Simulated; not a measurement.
# Geometry relaxation of CH5BBrFO

System: CH5BBrFO.
Method: RHF/def2-SVPD.

The input holds or restrains some coordinates. It belongs to a series of runs on one base structure; here: pulled along the bonds that form and break, towards end B. Figures and captions count atoms from 1; the log counts them from 0 in places.

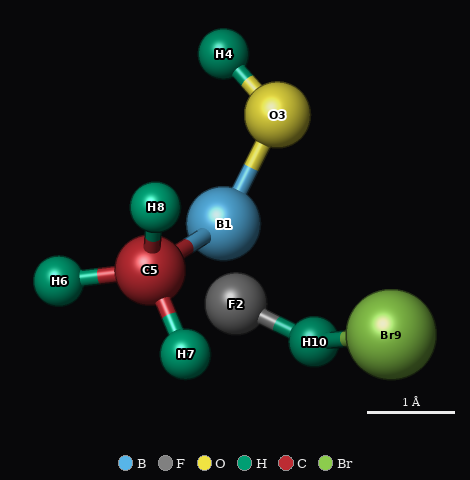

Fig. 1: The input geometry (ball-and-stick view, seen at a tilt; atoms are numbered from 1 in the order of the input).

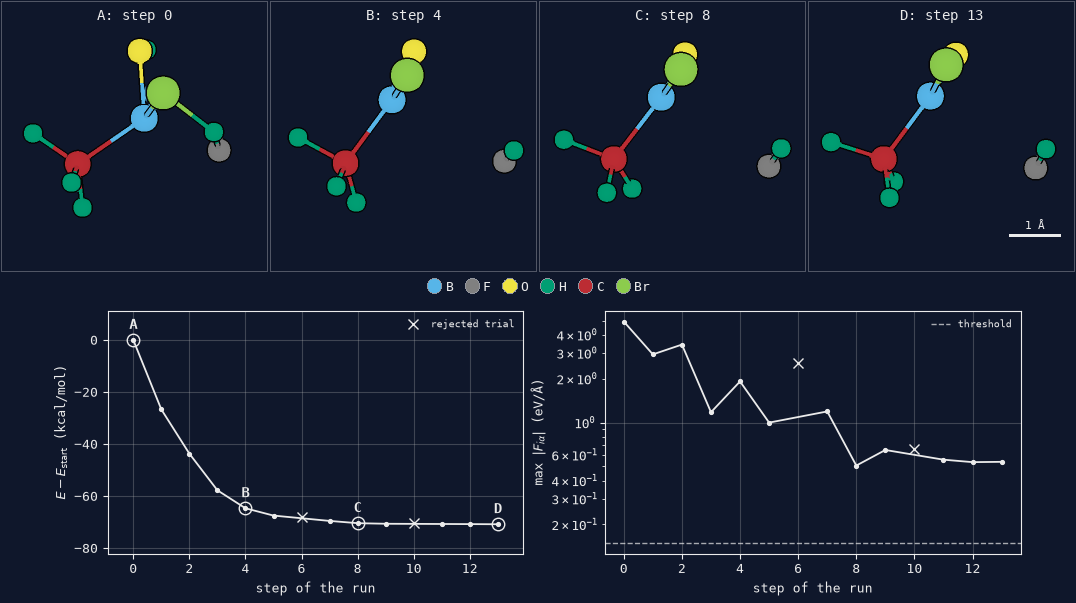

Fig. 2: Frames of the restrained relaxation (ball-and-stick view, seen at a tilt) above the curves, on which the letters mark them (the first geometry is step 0 here and step 1 in the log).

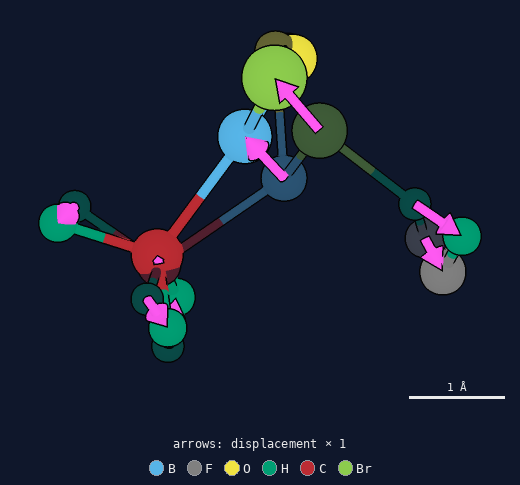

Fig. 3: Start (faint) and end (solid) with the displacements as pink arrows, at true length (ball-and-stick view, seen at a tilt). The two geometries are laid on each other by the best rigid fit. Br9 moves most after the best rigid fit: 0.73 Å. By element the largest moves are Br 0.73 Å, B 0.70 Å, H 0.61 Å, F 0.41 Å, O 0.22 Å, C 0.10 Å. Among the contacts that change: Br9–H10 1.506 → 2.751 Å, B1–Br9 2.340 → 2.023 Å, F2–H10 1.066 → 0.909 Å, B1–O3 1.410 → 1.332 Å. Bonds break: Br9–H10 (1.51 → 2.75 Å). Among the angles that change: C5–B1–Br9 101.3° → 119.1°, O3–B1–Br9 96.8° → 113.9°, O3–B1–C5 120.0° → 126.6°. After 13 geometry steps the energy has fallen by 70.8 kcal/mol. Largest force component: 4.9 eV/Å at the start, 0.54 eV/Å at the end. The line search rejected the trial steps at points 6, 10 (counted from 0) and went back. (Atoms are counted from 1 in the order of the input.)

The input and output of the run follow.

## Input file
```yaml
crystal:
  periodic: [false, false, false]
  atoms:
    - { symbol: B, position_ang: [0.0, 0.0, 0.0] }
    - { symbol: F, position_ang: [0.0, 0.0, 1.67] }
    - { symbol: O, position_ang: [1.2211, 0.0, -0.705] }
    - { symbol: H, position_ang: [1.5209, -0.9519, -0.8599] }
    - { symbol: C, position_ang: [-1.3856, 0.0, -0.8] }
    - { symbol: H, position_ang: [-1.9458, -0.9305, -0.5708] }
    - { symbol: H, position_ang: [-1.9898, 0.8797, -0.4946] }
    - { symbol: H, position_ang: [-1.1839, 0.0508, -1.8903] }
    - { symbol: Br, position_ang: [0.1049, 2.2181, 0.7379] }
    - { symbol: H, position_ang: [0.0503, 1.0645, 1.7044] }
basis:
  gaussian: { orbitals: def2-SVPD }
hamiltonian:
  xc: hf
relax:
  f_tol: 0.15
  max_steps: 25
  restrain:
    - { distance: [0, 8], at: 2.04, k: 30.0 }
    - { distance: [9, 1], at: 0.92, k: 30.0 }
    - { distance: [0, 1], at: 2.52, k: 30.0 }
    - { distance: [9, 8], at: 2.75, k: 30.0 }
```

Launch command:
```bash
dft run input.yaml --threads 4 --pin off --max-ram 5120MiB --backend cpu --events-out ev --progress --plain --runs-dir out
```

## Output
```
The last accepted step is kept in [file] (removed where the run ends without a failure and the disk answers)
Engine: dft, aarch64-unknown-linux-gnu
Functional definition: HF
  exchange = exact_x
  correlation = 0
1743 factors; integrals over basis functions are off by at most 3.5e-4 eV
mean field evaluation 1: about -76506.4116 eV, gradient 4.1e1 eV
mean field evaluation 2: about -76506.4747 eV, gradient 4.1e1 eV
mean field evaluation 4: about -76510.0055 eV, gradient 3.8e0 eV
mean field evaluation 8: about -76510.0591 eV, gradient 3.3e-4 eV
mean field -76510.05905887 eV, -2811.6928100327 hartree, gradient 1.8e-5 eV, S^2 0.000000; 0 other end points of the search recorded, 0 dependent functions left out
the calculation of the forces begins
reference -76510.05905887 eV, -2811.6928100327 hartree; 34, 34 occupied and 133, 133 virtual orbitals, 1743 factors
relax step   1: F+E_penalty+E_count = -76510.05905887 eV  Δ(F+E_penalty+E_count) = +0.000e0 eV  max|allowed force component| = 4.924e0 eV/Å  E_restraint = 35.72282069 eV  max|allowed force component, restraints' pulls added| = 3.286e1 eV/Å  Δτ_max = 0.0000 Å  (35 SCF iters, accepted)
  distance B 0 - Br 8 = 2.3400 Å
  distance H 9 - F 1 = 1.0662 Å
  distance B 0 - F 1 = 1.6700 Å
  distance H 9 - Br 8 = 1.5060 Å
these checks for a lower state are left out or cut short: starts, cluster_reference, orbital_swaps, neighbouring_geometries, increment
1743 factors; integrals over basis functions are off by at most 2.9e-4 eV
mean field evaluation 16: about -76511.2169 eV, gradient 3.3e-4 eV
mean field -76511.21689633 eV, -2811.7353597747 hartree, gradient 3.8e-5 eV, S^2 0.000000; 0 other end points of the search recorded, 0 dependent functions left out
[... from here on the field's lines of each further geometry are left out, up to the last ...]
relax step   2: F+E_penalty+E_count = -76511.21689633 eV  Δ(F+E_penalty+E_count) = -1.158e0 eV  max|allowed force component| = 2.932e0 eV/Å  E_restraint = 18.50257782 eV  max|allowed force component, restraints' pulls added| = 2.295e1 eV/Å  Δτ_max = 0.1944 Å  (39 SCF iters, accepted)
relax step   3: F+E_penalty+E_count = -76511.95372159 eV  Δ(F+E_penalty+E_count) = -7.368e-1 eV  max|allowed force component| = 3.423e0 eV/Å  E_restraint = 6.85837173 eV  max|allowed force component, restraints' pulls added| = 1.327e1 eV/Å  Δτ_max = 0.1948 Å  (38 SCF iters, accepted)
relax step   4: F+E_penalty+E_count = -76512.56411497 eV  Δ(F+E_penalty+E_count) = -6.104e-1 eV  max|allowed force component| = 1.176e0 eV/Å  E_restraint = 0.79285782 eV  max|allowed force component, restraints' pulls added| = 5.128e0 eV/Å  Δτ_max = 0.1949 Å  (39 SCF iters, accepted)
relax step   5: F+E_penalty+E_count = -76512.86375208 eV  Δ(F+E_penalty+E_count) = -2.996e-1 eV  max|allowed force component| = 1.913e0 eV/Å  E_restraint = 0.01811379 eV  max|allowed force component, restraints' pulls added| = 2.405e0 eV/Å  Δτ_max = 0.1940 Å  (39 SCF iters, accepted)
relax step   6: F+E_penalty+E_count = -76512.98549629 eV  Δ(F+E_penalty+E_count) = -1.217e-1 eV  max|allowed force component| = 9.986e-1 eV/Å  E_restraint = 0.00298217 eV  max|allowed force component, restraints' pulls added| = 9.949e-1 eV/Å  Δτ_max = 0.1986 Å  (32 SCF iters, accepted)
relax step   7: F+E_penalty+E_count = -76513.00356739 eV  Δ(F+E_penalty+E_count) = -1.807e-2 eV  max|allowed force component| = 2.577e0 eV/Å  E_restraint = 0.02720364 eV  max|allowed force component, restraints' pulls added| = 3.630e0 eV/Å  Δτ_max = 0.1935 Å  (32 SCF iters, rejected (line search))
relax step   8: F+E_penalty+E_count = -76513.07429706 eV  Δ(F+E_penalty+E_count) = -8.880e-2 eV  max|allowed force component| = 1.191e0 eV/Å  E_restraint = 0.00531923 eV  max|allowed force component, restraints' pulls added| = 1.300e0 eV/Å  Δτ_max = 0.0943 Å  (32 SCF iters, accepted)
relax step   9: F+E_penalty+E_count = -76513.11212820 eV  Δ(F+E_penalty+E_count) = -3.783e-2 eV  max|allowed force component| = 5.068e-1 eV/Å  E_restraint = 0.00718883 eV  max|allowed force component, restraints' pulls added| = 2.867e-1 eV/Å  Δτ_max = 0.1000 Å  (32 SCF iters, accepted)
relax step  10: F+E_penalty+E_count = -76513.12183947 eV  Δ(F+E_penalty+E_count) = -9.711e-3 eV  max|allowed force component| = 6.481e-1 eV/Å  E_restraint = 0.00777749 eV  max|allowed force component, restraints' pulls added| = 1.744e-1 eV/Å  Δτ_max = 0.1258 Å  (33 SCF iters, accepted)
relax step  11: F+E_penalty+E_count = -76513.11476165 eV  Δ(F+E_penalty+E_count) = +7.078e-3 eV  max|allowed force component| = 6.574e-1 eV/Å  E_restraint = 0.00877532 eV  max|allowed force component, restraints' pulls added| = 5.688e-1 eV/Å  Δτ_max = 0.1292 Å  (32 SCF iters, rejected (line search))
relax step  12: F+E_penalty+E_count = -76513.12559229 eV  Δ(F+E_penalty+E_count) = -3.753e-3 eV  max|allowed force component| = 5.561e-1 eV/Å  E_restraint = 0.00779243 eV  max|allowed force component, restraints' pulls added| = 8.849e-2 eV/Å  Δτ_max = 0.0646 Å  (32 SCF iters, accepted)
relax step  13: F+E_penalty+E_count = -76513.12756813 eV  Δ(F+E_penalty+E_count) = -1.976e-3 eV  max|allowed force component| = 5.349e-1 eV/Å  E_restraint = 0.00776262 eV  max|allowed force component, restraints' pulls added| = 2.284e-1 eV/Å  Δτ_max = 0.0963 Å  (32 SCF iters, accepted)
the calculation of the forces begins
reference -76513.12974894 eV, -2811.8056558115 hartree; 34, 34 occupied and 133, 133 virtual orbitals, 1743 factors
relax step  14: F+E_penalty+E_count = -76513.12974894 eV  Δ(F+E_penalty+E_count) = -2.181e-3 eV  max|allowed force component| = 5.374e-1 eV/Å  E_restraint = 0.00787627 eV  max|allowed force component, restraints' pulls added| = 1.101e-1 eV/Å  Δτ_max = 0.0261 Å  (34 SCF iters, accepted)
  distance B 0 - Br 8 = 2.0227 Å
  distance H 9 - F 1 = 0.9091 Å
  distance B 0 - F 1 = 2.5301 Å
  distance H 9 - Br 8 = 2.7514 Å
1743 factors; integrals over basis functions are off by at most 2.9e-4 eV
mean field -76513.12974894 eV, -2811.8056558115 hartree, gradient 2.9e-5 eV, S^2 0.000000; 1 other end points of the search recorded, 0 dependent functions left out
the calculation of the forces begins
reference -76513.12974894 eV, -2811.8056558115 hartree; 34, 34 occupied and 133, 133 virtual orbitals, 1743 factors
Total energy: -76513.12974894 eV, -2811.8056558115 hartree
Atom 0 at     0.119134     0.542933    -0.436266 Å, force     0.096848     0.537442    -0.153489 eV/Å
Atom 1 at    -0.232008    -0.076432     1.991615 Å, force     0.035599     0.233812     0.368285 eV/Å
Atom 2 at     1.262218    -0.131494    -0.550426 Å, force    -0.026352    -0.005992    -0.023468 eV/Å
Atom 3 at     1.173943    -1.034599    -0.812174 Å, force     0.010784     0.023956     0.025920 eV/Å
Atom 4 at    -1.310790     0.038408    -0.848448 Å, force    -0.056635     0.005730    -0.033199 eV/Å
Atom 5 at    -1.388520    -1.050220    -0.768381 Å, force    -0.009078     0.071145    -0.012661 eV/Å
Atom 6 at    -2.103458     0.492290    -0.251597 Å, force     0.084264    -0.050481    -0.064507 eV/Å
Atom 7 at    -1.487054     0.311591    -1.896985 Å, force     0.006059    -0.015185     0.110127 eV/Å
Atom 8 at     0.359032     2.473108     0.118724 Å, force    -0.062327    -0.486722    -0.163095 eV/Å
Atom 9 at    -0.000396     0.765115     2.245638 Å, force    -0.079162    -0.313704    -0.053913 eV/Å
Dipole moment:    -0.166054    -0.403665    -0.113069 e Å
```

## Trajectory as extended XYZ (Å, eV, eV/Å), 10 of the 14 frames kept, from step=1 to step=14
```
10
Properties=species:S:1:pos:R:3:forces:R:3 step=1 energy=-76510.05906
B     0.0000    0.0000    0.0000    1.2614   2.9088  -1.6562
F     0.0000    0.0000    1.6700   -0.1006  -4.8473  -1.0322
O     1.2211    0.0000   -0.7050   -0.7091  -4.5188   1.8215
H     1.5209   -0.9519   -0.8599   -0.6126   2.8645   0.1868
C    -1.3856    0.0000   -0.8000   -0.3889  -0.9990   0.9316
H    -1.9458   -0.9305   -0.5708   -0.0541   0.5067  -0.3529
H    -1.9898    0.8797   -0.4946    0.2774  -0.8881  -0.2655
H    -1.1839    0.0508   -1.8903   -0.0153  -0.0645   0.7990
Br    0.1049    2.2181    0.7379    0.3142   4.9239  -1.7089
H     0.0503    1.0645    1.7044    0.0276   0.1139   1.2767
10
Properties=species:S:1:pos:R:3:forces:R:3 step=2 energy=-76511.21690
B     0.0051    0.1022   -0.0967    1.6231   2.9318  -1.8642
F    -0.0018   -0.0557    1.7921    0.0491   0.2103  -0.3496
O     1.2334   -0.0203   -0.7039   -0.8202  -2.7645   1.6293
H     1.5152   -0.9431   -0.8579   -0.3905   1.5629   0.0301
C    -1.3932   -0.0047   -0.8018   -0.5487  -0.6048   0.6896
H    -1.9467   -0.9291   -0.5723    0.0661   0.2799  -0.2142
H    -1.9895    0.8723   -0.4972    0.0879  -0.7330  -0.2905
H    -1.1858    0.0497   -1.8850   -0.1458  -0.0570   0.4944
Br    0.1109    2.3245    0.5753    0.1227   0.6507  -0.3334
H     0.0445    0.9347    1.8391   -0.0437  -1.4763   0.2085
10
Properties=species:S:1:pos:R:3:forces:R:3 step=4 energy=-76512.56412
B     0.0393    0.3781   -0.3381    0.4798   1.1764  -0.4728
F    -0.0103   -0.1640    2.0328   -0.0630  -0.8071   0.0936
O     1.2521   -0.0432   -0.6789    0.1614  -0.0932   0.5661
H     1.4929   -0.9364   -0.8584   -0.4418  -0.0960  -0.0701
C    -1.4019   -0.0033   -0.8000    0.1774   0.3226  -0.0668
H    -1.9291   -0.9290   -0.5685    0.4896  -0.0756   0.1325
H    -2.0025    0.8561   -0.5093   -0.4478  -0.3579  -0.2868
H    -1.2055    0.0481   -1.8817   -0.5915  -0.0456  -0.0622
Br    0.1223    2.4012    0.2386    0.1751  -0.7252  -0.0576
H     0.0348    0.7230    2.1552    0.0607   0.7016   0.2241
10
Properties=species:S:1:pos:R:3:forces:R:3 step=5 energy=-76512.86375
B     0.0614    0.4831   -0.4246    0.4320   0.0648   0.1502
F    -0.0299   -0.1792    2.0215    0.0831   1.7788   1.0041
O     1.2687   -0.0573   -0.6246   -0.0335   0.0874   0.0898
H     1.4308   -0.9547   -0.8713   -0.5214   0.1104   0.0248
C    -1.3853    0.0184   -0.8252    0.0457   0.4071  -0.5375
H    -1.8086   -0.9494   -0.5380    0.5368   0.0896   0.0720
H    -2.0787    0.8134   -0.5471   -0.1299  -0.2968  -0.0473
H    -1.2948    0.0521   -1.9251   -0.3916  -0.1685   0.0839
Br    0.1875    2.4067    0.1787    0.1034  -0.1599  -0.0959
H     0.0408    0.6974    2.3474   -0.1246  -1.9128  -0.7441
10
Properties=species:S:1:pos:R:3:forces:R:3 step=7 energy=-76513.00357 accepted=F
B     0.0571    0.5744   -0.4043    0.0292   0.3375  -0.4242
F    -0.1741   -0.1769    2.0082    1.1263   2.5094   1.0563
O     1.2139   -0.0639   -0.5651    0.3715   0.0499   0.1895
H     1.2413   -0.9758   -0.8090   -0.3284   0.1272  -0.0192
C    -1.3547    0.0534   -0.8725   -0.2459   0.1522   0.0881
H    -1.5432   -0.9736   -0.5302    0.0775   0.2295  -0.0814
H    -2.1865    0.6939   -0.5571    0.2353  -0.2202   0.0097
H    -1.3563    0.0479   -1.9714    0.0240  -0.0531   0.1223
Br    0.2956    2.4887    0.2187   -0.1197  -0.5549  -0.1575
H     0.1991    0.6628    2.2744   -1.1696  -2.5775  -0.7837
10
Properties=species:S:1:pos:R:3:forces:R:3 step=8 energy=-76513.07430
B     0.0570    0.5760   -0.4167    0.0621   0.3356  -0.1850
F    -0.0795   -0.1973    1.9860    0.2053   1.1061   0.6935
O     1.2165   -0.0629   -0.5485    0.2979   0.0831   0.0363
H     1.2388   -0.9753   -0.7866   -0.2838   0.0557  -0.0352
C    -1.3597    0.0599   -0.8732   -0.0905   0.1035  -0.0280
H    -1.5679   -0.9541   -0.5143    0.1029   0.1224  -0.0362
H    -2.1792    0.7158   -0.5726    0.1244  -0.1168   0.0235
H    -1.3539    0.0298   -1.9706   -0.0253  -0.0390   0.0734
Br    0.2812    2.4838    0.2190   -0.1089  -0.4597  -0.1810
H     0.1388    0.6551    2.2692   -0.2841  -1.1911  -0.3613
10
Properties=species:S:1:pos:R:3:forces:R:3 step=10 energy=-76513.12184
B     0.1072    0.5573   -0.4304    0.0062   0.6481  -0.1741
F    -0.2036   -0.1163    1.9894    0.0390   0.2288   0.3853
O     1.2560   -0.0995   -0.5735    0.0222   0.1118   0.0461
H     1.1806   -0.9931   -0.8586   -0.0100  -0.1744  -0.0451
C    -1.3212    0.0488   -0.8539    0.0678   0.0003   0.0504
H    -1.4422   -1.0077   -0.6110   -0.0121  -0.0699   0.0040
H    -2.1308    0.6062   -0.3899    0.0076   0.0140   0.0363
H    -1.4289    0.1501   -1.9378    0.0334   0.0349  -0.0313
Br    0.3413    2.4713    0.1816   -0.0644  -0.4642  -0.1834
H     0.0338    0.7136    2.2757   -0.0896  -0.3292  -0.0882
10
Properties=species:S:1:pos:R:3:forces:R:3 step=11 energy=-76513.11476 accepted=F
B     0.1244    0.5489   -0.4417   -0.0416   0.6574  -0.1413
F    -0.2644   -0.0822    1.9803    0.0471   0.1220   0.3531
O     1.2709   -0.1146   -0.5726   -0.0373   0.1054   0.0416
H     1.1776   -1.0120   -0.8397    0.0369  -0.1994  -0.0505
C    -1.3119    0.0413   -0.8459   -0.1597  -0.2510  -0.1175
H    -1.3968   -1.0536   -0.6884   -0.0169   0.5688  -0.1221
H    -2.1058    0.5462   -0.2783    0.2608  -0.2154  -0.2397
H    -1.4738    0.2476   -1.9242    0.0517  -0.0923   0.5129
Br    0.3626    2.4710    0.1460   -0.0603  -0.4763  -0.1919
H     0.0094    0.7380    2.2561   -0.0806  -0.2192  -0.0446
10
Properties=species:S:1:pos:R:3:forces:R:3 step=13 energy=-76513.12757
B     0.1162    0.5446   -0.4371    0.0777   0.5349  -0.1907
F    -0.2376   -0.0736    1.9901    0.0464   0.1846   0.3684
O     1.2615   -0.1245   -0.5618   -0.0158  -0.0153   0.0311
H     1.1773   -1.0318   -0.8100    0.0004   0.0324  -0.0001
C    -1.3133    0.0379   -0.8525   -0.1035  -0.0083  -0.0449
H    -1.3972   -1.0514   -0.7488   -0.0060   0.1842  -0.0325
H    -2.1068    0.5117   -0.2687    0.1182  -0.1053  -0.1134
H    -1.4802    0.2914   -1.9112    0.0270  -0.0464   0.2284
Br    0.3521    2.4711    0.1330   -0.0557  -0.4801  -0.1842
H     0.0200    0.7553    2.2586   -0.0887  -0.2807  -0.0620
10
Properties=species:S:1:pos:R:3:forces:R:3 step=14 energy=-76513.12975
B     0.1191    0.5429   -0.4363    0.0968   0.5374  -0.1535
F    -0.2320   -0.0764    1.9916    0.0356   0.2338   0.3683
O     1.2622   -0.1315   -0.5504   -0.0264  -0.0060  -0.0235
H     1.1739   -1.0346   -0.8122    0.0108   0.0240   0.0259
C    -1.3108    0.0384   -0.8484   -0.0566   0.0057  -0.0332
H    -1.3885   -1.0502   -0.7684   -0.0091   0.0711  -0.0127
H    -2.1035    0.4923   -0.2516    0.0843  -0.0505  -0.0645
H    -1.4871    0.3116   -1.8970    0.0061  -0.0152   0.1101
Br    0.3590    2.4731    0.1187   -0.0623  -0.4867  -0.1631
H    -0.0004    0.7651    2.2456   -0.0792  -0.3137  -0.0539
```

## Summary

| quantity | value |
| --- | --- |
| outcome | converged under the restraints of the input |
| total energy | −76513.1297 eV |
| mean-field energy | −76513.1297 eV |
| largest force (length of the vector) at the end, held atoms and coordinates included | 0.567 eV/Å |
| hardware | 4 threads of Arm Neoverse V1, 24 GiB of memory available, shared host |
| wall time | 45 s (CPU time 2.8 min) |
| peak memory | 0.55 GiB |
